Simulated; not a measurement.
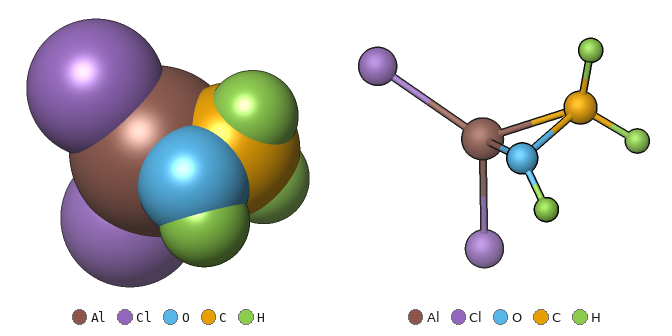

Two views of one molecule.

The computed structure is the end point of a PBE0-D4/def2-TZVP optimisation.

Describe the molecule.

It has 8 atoms: 1 carbon, 3 hydrogen, 1 aluminium, 2 chlorine and 1 oxygen (CH3AlCl2O). This geometry has C1 symmetry. Coordination, clear cases only: 1 O trigonal pyramidal.

Timing: the PBE0-D4/def2-TZVP run behind this (8 atoms in its input) took 2 min on 4 threads of Arm Neoverse V1. The host was shared with other jobs. The program was a development build.
